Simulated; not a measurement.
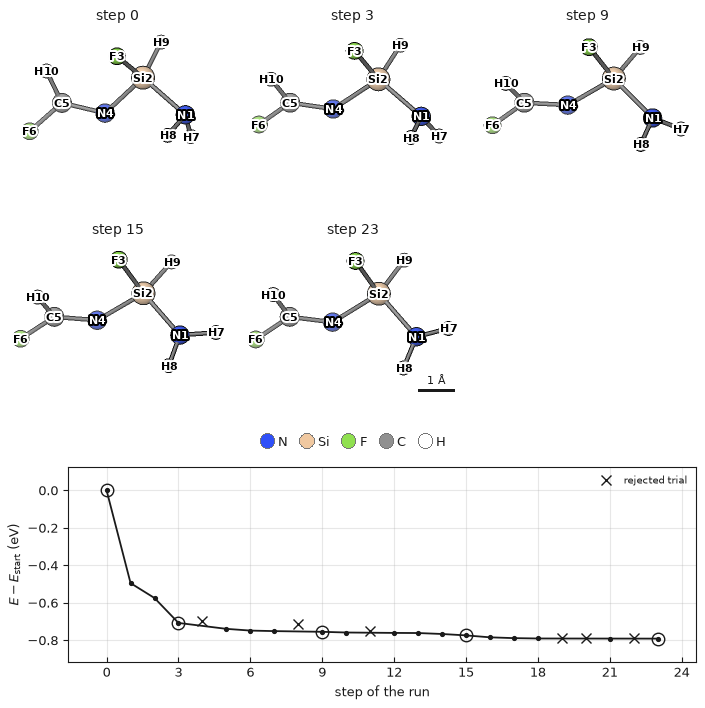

Frames of a relaxation of CH₄F₂N₂Si (coarse preliminary run), marked on the history of the run. The picture is a ball-and-stick view, seen at a tilt.

The start comes from a force field.

Level of theory: RKS PBE-D4/def2-SVP. Settings: force threshold 0.03 eV/Å; at most 200 steps.

### What happens along the run?

Over 17 accepted moves (23 points after the start) the energy falls by 0.791 eV. Largest force component: 2.3 eV/Å at the start, 0.012 eV/Å at the end. The line search rejected the trial steps at points 4, 8, 11, 19, 20, 22 of the run, counted from 0. The forces were under the threshold at step 21 (counted from 0), but the run went on from there. The atom that moves furthest after the best rigid fit is H7 (1.39 Å). By element the largest moves are H 1.39 Å, F 0.34 Å, N 0.34 Å, C 0.21 Å, Si 0.17 Å. Near-neighbour distances that change, for instance: Si2–N4 1.659 → 1.749 Å, Si2–F3 1.566 → 1.654 Å, Si2–H9 1.446 → 1.491 Å, N1–H8 0.991 → 1.022 Å. Bond angles that change, for instance: Si2–N1–H7 101.1° → 121.4°, Si2–N1–H8 103.2° → 120.6°, H7–N1–H8 103.4° → 112.0°. Among other motions, groups turn about Si2–N4 by about 25°. The run took 17 s on 4 threads of Intel Xeon 6975P-C, on a shared host. From step 0 to 3: H10 moves most (0.41 Å), energy −0.707 eV. From step 3 to 9: H7 moves most (0.33 Å), energy −0.047 eV. From step 9 to 15: H7 moves most (0.51 Å), energy −0.019 eV. From step 15 to 23: H7 moves most (0.35 Å), energy −0.017 eV.
